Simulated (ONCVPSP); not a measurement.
**Pseudopotential generation for copper: ONCV, PBE**

Task: generate the file, and judge it by its errors in other configurations, its logarithmic derivatives, its ghosts and its cutoff.

Method: ONCVPSP 4.0.1.1 (patched build), PBE, scalar-relativistic.

## 1. The design

The settings as typed:

```
element                 : copper (Cu, Z = 29)
type                    : optimised norm-conserving Vanderbilt (ONCV)
frozen core             : [Ne]
valence charge          : 19
reference configuration : 3s2 3p6 3d10 4s1
partial waves           : 3s+4s: rc 1.20 bohr, ncon 4, nbas 8, qcut 11.4 1/bohr, 2 projectors; 3p: rc 0.85 bohr, ncon 5, nbas 8, qcut 18.3 1/bohr, 1 projector; 3d: rc 1.40 bohr, ncon 3, nbas 8, qcut 12.7 1/bohr, 2 projectors, debl 0.9 Ha
local potential         : polynomial inside 0.85 bohr (lpopt 5, dvloc0 6 Ha)
core correction         : polynomial model core, fcfact 0.25
```

An earlier all-electron run gives the scale for the radii.

All-electron outer shells of the reference configuration (PBE, scalar-relativistic, ld1.x):

```json
{"shell": "2p", "level (eV)": "-916.98", "outermost node (bohr)": "–", "outermost maximum (bohr)": "0.16"}
{"shell": "3s", "level (eV)": "-114.70", "outermost node (bohr)": "0.29", "outermost maximum (bohr)": "0.61"}
{"shell": "3p", "level (eV)": "-72.14", "outermost node (bohr)": "0.26", "outermost maximum (bohr)": "0.62"}
{"shell": "3d", "level (eV)": "-5.04", "outermost node (bohr)": "–", "outermost maximum (bohr)": "0.60"}
{"shell": "4s", "level (eV)": "-4.61", "outermost node (bohr)": "0.89", "outermost maximum (bohr)": "2.27"}
{"shell": "4p", "level (eV)": "-0.70", "outermost node (bohr)": "0.97", "outermost maximum (bohr)": "3.65"}
```

## 2. Generating the potential

Input file Cu.dat:

```
# ATOM AND REFERENCE CONFIGURATION
# atsym  z   nc   nv     iexc    psfile
  Cu 29.00    3    4        4      upf
#
#   n    l    f
    1    0    2.00
    2    0    2.00
    2    1    6.00
    3    0    2.00
    3    1    6.00
    3    2   10.00
    4    0    1.00
#
# PSEUDOPOTENTIAL AND OPTIMIZATION
# lmax
    2
#
#   l,   rc,      ep,       ncon, nbas, qcut
    0    1.20    0.00    4    8   11.40
    1    0.85    0.00    5    8   18.30
    2    1.40    0.00    3    8   12.70
#
# LOCAL POTENTIAL
# lloc, lpopt,  rc(5),   dvloc0
    4    5    0.85    6.00
#
# VANDERBILT-KLEINMAN-BYLANDER PROJECTORs
# l, nproj, debl
    0    2    0.50
    1    1    2.60
    2    2    0.90
#
# MODEL CORE CHARGE
# icmod, fcfact, rcfact
    1    0.25    0.00
#
# LOG DERIVATIVE ANALYSIS
# epsh1, epsh2, depsh
   -6.00    5.00    0.04
#
# OUTPUT GRID
# rlmax, drl
    6.00    0.01
#
# TEST CONFIGURATIONS
# ncnf
    4
# nvcnf
#   n    l    f
    4
    3    0    2.00
    3    1    6.00
    3    2   10.00
    4    0    0.00
#
    4
    3    0    2.00
    3    1    6.00
    3    2    9.00
    4    0    0.00
#
    4
    3    0    2.00
    3    1    6.00
    3    2    8.00
    4    0    0.00
#
    5
    3    0    2.00
    3    1    6.00
    3    2    9.00
    4    0    1.00
    4    1    1.00
#
```

On the command line:

```console
$ oncvpsp.x < Cu.dat > Cu.out
```

Output in Cu.out (without the consistency checks and plot data):

```text
ONCVPSP  (Optimized Norm-Conservinng Vanderbilt PSeudopotential)
scalar-relativistic version 4.0.1.1, modified

#   n    l    f        energy (Ha)
    1    0    2.00    -3.2527452E+02
    2    0    2.00    -3.9045224E+01
    2    1    6.00    -3.3698282E+01
    3    0    2.00    -4.2152924E+00
    3    1    6.00    -2.6512387E+00
    3    2   10.00    -1.8516466E-01
    4    0    1.00    -1.6941097E-01

Reference configufation results
  iterations    31
  all-electron total energy (Ha)   -1.65484922D+03

Begin loop to  construct optimized pseudo wave functions
and semi-local pseudopoentials for all angular momenta

Calculating optimized projector #   1

 for l=   0

    Fraction of norm inside rc  0.947280
    Optimizing pswf for qcut=  11.41 a_B^-1,  ecut=  65.14 Ha
    Residual kinetic energy error=  2.49D-07 Ha

    Energy error per electron        Cutoff
         Ha          eV             Ha
         0.01000     0.27211       29.95
         0.00100     0.02721       41.35
         0.00010     0.00272       50.15
         0.00001     0.00027       56.16

Calculating optimized projector #   2

 for l=   0

    Fraction of norm inside rc  0.030940
    Optimizing pswf for qcut=  11.41 a_B^-1,  ecut=  65.14 Ha
    Residual kinetic energy error=  1.90D-07 Ha

    Energy error per electron        Cutoff
         Ha          eV             Ha
         0.01000     0.27211        9.46
         0.00100     0.02721       33.36
         0.00010     0.00272       45.05
         0.00001     0.00027       53.81

Calculating optimized projector #   1

 for l=   1

    Fraction of norm inside rc  0.684202
    Optimizing pswf for qcut=  18.31 a_B^-1,  ecut= 167.62 Ha
    Residual kinetic energy error=  1.08D-06 Ha

    Energy error per electron        Cutoff
         Ha          eV             Ha
         0.01000     0.27211       77.17
         0.00100     0.02721      109.82
         0.00010     0.00272      132.94
         0.00001     0.00027      150.89

   Wellstate for l =  2  n =  4
     eigenvalue =   0.7148
     asymptotic potential =   1.2148
     half-point radius =  3.7498

Calculating optimized projector #   1

 for l=   2

    Fraction of norm inside rc  0.784724
    Optimizing pswf for qcut=  12.70 a_B^-1,  ecut=  80.61 Ha
    Residual kinetic energy error=  1.01D-05 Ha

    Energy error per electron        Cutoff
         Ha          eV             Ha
         0.01000     0.27211       47.78
         0.00100     0.02721       56.87
         0.00010     0.00272       64.51
         0.00001     0.00027       82.43

Calculating optimized projector #   2

 for l=   2

    Fraction of norm inside rc  0.090006
    Optimizing pswf for qcut=  12.70 a_B^-1,  ecut=  80.61 Ha
    Residual kinetic energy error=  3.83D-08 Ha

    Energy error per electron        Cutoff
         Ha          eV             Ha
         0.01000     0.27211       42.34
         0.00100     0.02721       53.04
         0.00010     0.00272       61.86
         0.00001     0.00027       68.69

Construct Vanderbilt / Kleinmman-Bylander projectors

B matrix Hermiticity error, ll=   0
   1   2    4.2019E-04

  Orthonormal projector coefficients  1.3222E+01  1.3300E+00

B matrix Hermiticity error, ll=   2
   1   2    1.0051E-04

  Orthonormal projector coefficients -9.9579E+00 -2.6274E+00

Model core correction analysis
  based on d2Exc/dn_idn_j

d2excae - all-electron derivatives

   -4.334670D-02   -4.005932D-02   -2.725426D-02   -1.231723D-03
   -4.008199D-02   -3.833872D-02   -2.663954D-02   -1.187935D-03
   -2.741968D-02   -2.682541D-02   -2.197671D-02   -1.040670D-03
   -1.429834D-03   -1.462272D-03   -1.418880D-03   -2.012775D-04

d2excps - pseudofunction derivatives with no core correction

   -5.327396D-02   -4.139809D-02   -2.753602D-02   -1.892224D-03
   -4.142235D-02   -3.972794D-02   -2.835268D-02   -1.319113D-03
   -2.770164D-02   -2.853849D-02   -2.292752D-02   -9.366524D-04
   -2.090414D-03   -1.593452D-03   -1.314744D-03   -2.289162D-04

rms 2nd derivative error    2.644938E-03

Polynomial model core charge

d2excps - pseudofunction derivatives with core correction

   -3.940195D-02   -3.808382D-02   -2.697685D-02   -1.189074D-03
   -3.810628D-02   -3.824088D-02   -2.804066D-02   -1.150635D-03
   -2.714194D-02   -2.822643D-02   -2.291710D-02   -9.048518D-04
   -1.387097D-03   -1.424966D-03   -1.282942D-03   -1.934524D-04

rms 2nd derivative error    1.331927E-03

Pseudoatom total energy -192.545028

Diagnostic tests using Vanderbilt-Kleinman-Bylander pseudopotentials
  1 or more projectors used as specified by nproj input data

   l    rcore       rmatch      e in        delta e   norm test  slope test

   0   1.2000741   1.2365110  -4.2152924   0.0000244   1.0001739   1.0001595
   0   1.2000741   1.2365110  -0.1694110   0.0000067   1.0000650   1.0000442

   1   0.8533421   0.8792514  -2.6512387  -0.0000745   0.9999907   1.0000421

   2   1.4020244   1.4445929  -0.1851647  -0.0000073   1.0001267   1.0001268
   2   1.4020244   1.4445929   0.7148353  -0.0000001   1.0002568   1.0002568

 Testing for bound ghosts
   n   l    E NL Schr. Eq   E Basis Diag.   E Cutoff

   1   0       -4.215268       -4.215264    183.39
   2   0       -0.169404        0.035324    183.39

   2   1       -2.651313       -2.648906    305.14

   3   2       -0.185172       -0.181031    175.34

 Testing for highly-localized positive-energy ghosts
       l    <radius>/rc     E Basis Diag.   E Cutoff

Test configuration 0

   n   l     f        eae           eps        diff
   1   0  2.0000 -325.27451999
   2   0  2.0000  -39.04522397
   2   1  6.0000  -33.69828223
   3   0  2.0000   -4.21529237   -4.21526801    2.44D-05
   3   1  6.0000   -2.65123870   -2.65131323   -7.45D-05
   3   2 10.0000   -0.18516466   -0.18517198   -7.31D-06
   4   0  1.0000   -0.16941097   -0.16940423    6.74D-06

    Total energies and differences
      AE_ref= -1.65484922D+03  AE_tst= -1.65484922D+03  dif=  0.00D+00
      PS_ref= -1.92545028D+02  PS_tst= -1.92545028D+02  dif= -4.06D-11
      PSP excitation error=  4.06D-11

Test configuration 1

   n   l     f        eae           eps        diff
   1   0  2.0000 -325.59186900
   2   0  2.0000  -39.35290449
   2   1  6.0000  -34.00678728
   3   0  2.0000   -4.53200588   -4.53174708    2.59D-04
   3   1  6.0000   -2.96913099   -2.96863495    4.96D-04
   3   2 10.0000   -0.50194273   -0.50213795   -1.95D-04

    Total energies and differences
      AE_ref= -1.65484922D+03  AE_tst= -1.65454971D+03  dif=  3.00D-01
      PS_ref= -1.92545028D+02  PS_tst= -1.92245688D+02  dif=  2.99D-01
      PSP excitation error=  1.72D-04

Test configuration 2

   n   l     f        eae           eps        diff
   1   0  2.0000 -326.21755518
   2   0  2.0000  -39.99094519
   2   1  6.0000  -34.64342349
   3   0  2.0000   -5.15541721   -5.15524833    1.69D-04
   3   1  6.0000   -3.58743895   -3.58743833    6.23D-07
   3   2  9.0000   -1.08881248   -1.08833392    4.79D-04

    Total energies and differences
      AE_ref= -1.65484922D+03  AE_tst= -1.65376575D+03  dif=  1.08D+00
      PS_ref= -1.92545028D+02  PS_tst= -1.91461622D+02  dif=  1.08D+00
      PSP excitation error=  6.19D-05

Test configuration 3

psatom: WARNING lschvkbb convergence error n,l,iter=   3   2   3
ea(ii),et,emin,emax -1.851720E-01 -2.036892E-01 -2.036892E-01 -2.036892E-01
run_config: WARNING for fully non-local PS atom, stg. 1
 WARNING no output for configuration 4

Test configuration 4

   n   l     f        eae           eps        diff
   1   0  2.0000 -325.54362791
   2   0  2.0000  -39.33152064
   2   1  6.0000  -33.98272063
   3   0  2.0000   -4.48747822   -4.48671670    7.62D-04
   3   1  6.0000   -2.91886881   -2.91884453    2.43D-05
   3   2  9.0000   -0.42582113   -0.42452441    1.30D-03
   4   0  1.0000   -0.26246924   -0.26267199   -2.03D-04
   4   1  1.0000   -0.07749911   -0.07754231   -4.32D-05

    Total energies and differences
      AE_ref= -1.65484922D+03  AE_tst= -1.65459886D+03  dif=  2.50D-01
      PS_ref= -1.92545028D+02  PS_tst= -1.92295177D+02  dif=  2.50D-01
      PSP excitation error=  5.15D-04
```

Run time: 4.9 s. Hardware: 1 thread of Neoverse-N1, shared host.

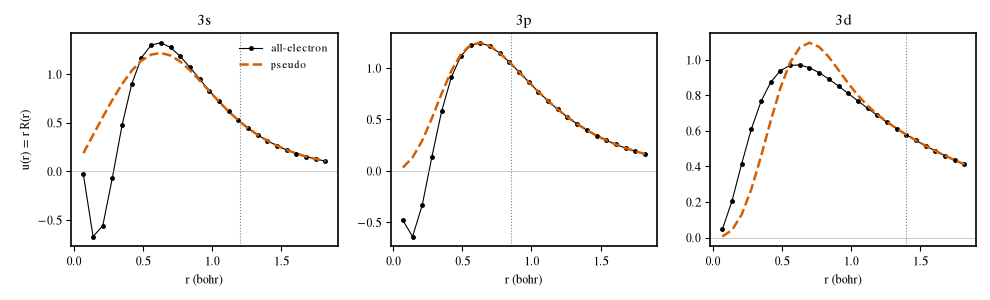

Bound waves of the atom and their pseudo partners (3s, 3p, 3d), with the matching radii dotted. The curves join 26 sampled radii, too few to resolve the innermost nodes.

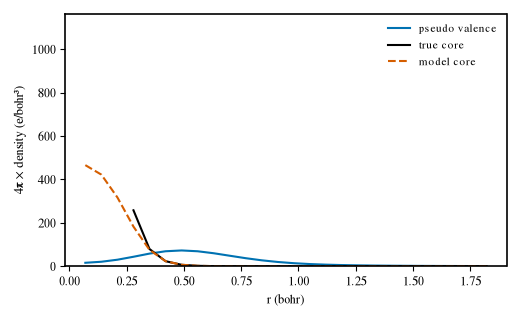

Valence density, true core and model core. The true core is left out near the nucleus, where the program caps it.

## 3. The configuration tests of the same run

1 test gave no usable energy difference (3s2 3p6 3d8 4s0).

Excitation and ionisation energies from 3s2 3p6 3d10 4s1, with the error of the potential.

```tsv
valence configuration	charge	ΔE all-electron (eV)	error AE − PS (meV)
3s2 3p6 3d10 4s0	+1	8.150	+4.7
3s2 3p6 3d9 4s0	+2	29.483	+1.7
3s2 3p6 3d9 4s1 4p1	0	6.813	+14
```

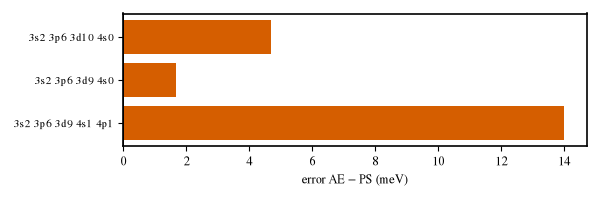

Error of the potential in each test configuration.

## 4. Does it scatter like the atom?

Taken from the files of the generation run. The phase is arctan(r·R′/R) of the radial function R, unwrapped, with energies in Ha. A pole is an energy at which the radial function vanishes at the test radius. The pseudo phase is shifted by a multiple of π to meet the all-electron one at the reference energy. Levels narrower than the energy grid can be missing from the poles. The last column is the largest difference on the grid between −0.5 and +0.5 Ha.

```tsv
channel	radius (bohr)	reference (Ha)	poles AE	poles PS	window around the reference with phases within 0.05 rad (Ha)	largest difference near zero (rad)
s	1.21	-0.17	-3.52	-3.52	the whole range	0.000
p	0.86	-2.65	1.93	1.92	the whole range	0.000
d	1.42	-0.19	0.42	0.42	the whole range	0.000
```

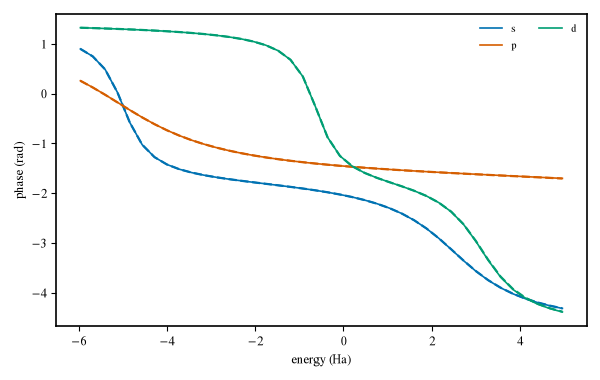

Phases by channel: all-electron solid, pseudo dashed.

## 5. Plane-wave cutoff and ghosts

Read off the output, the cutoffs (Ha) at which the residual kinetic energy of the hardest occupied pseudo-wave falls to 1 and 0.1 mHa per electron: 110 Ha and 133 Ha.

The program's own ghost test: no bound ghost flagged; no localised positive-energy state flagged.

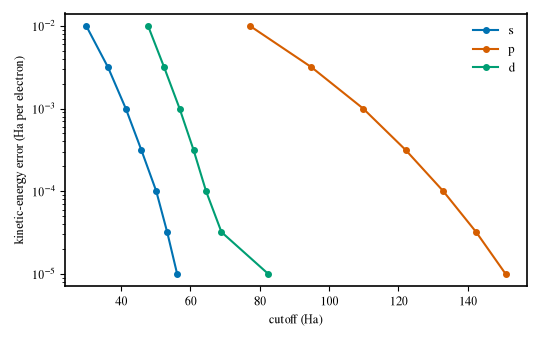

Convergence profile of the first projector's wave in each channel.

## 6. Results

```
                                                quantity                                               value
  cutoffs for 1 and 0.1 mHa per electron, occupied waves                                   110 Ha and 133 Ha
                                            bound ghosts                                          none found
                                          GHOST(+) flags                                  none at low energy
                            largest test error (AE − PS)  +14 meV, for 3s2 3p6 3d9 4s1 4p1 (1 test unsolved)
largest phase difference near zero energy, channels read                                           0.000 rad
 rms error of d²Exc/dn², without and with the model core                                   2.64 and 1.33 mHa
```

What this shows: The worst unpolarised test, 3s2 3p6 3d9 4s1 4p1, is off by 14 meV on 6.8 eV; by total energies transferability rates as good where solved. Of the tests 1 gave no usable energy difference, which is a warning in itself. By its cutoff, 110 Ha for the looser tolerance, it is very hard. At the looser tolerance the 3p wave is the slowest; 3d needs 57 Ha. It is free of bound ghosts as far as tested. Near zero energy the phases of the channels with partial waves agree within 0.001 rad. These are tests on the free atom; a crystal test is still owed.
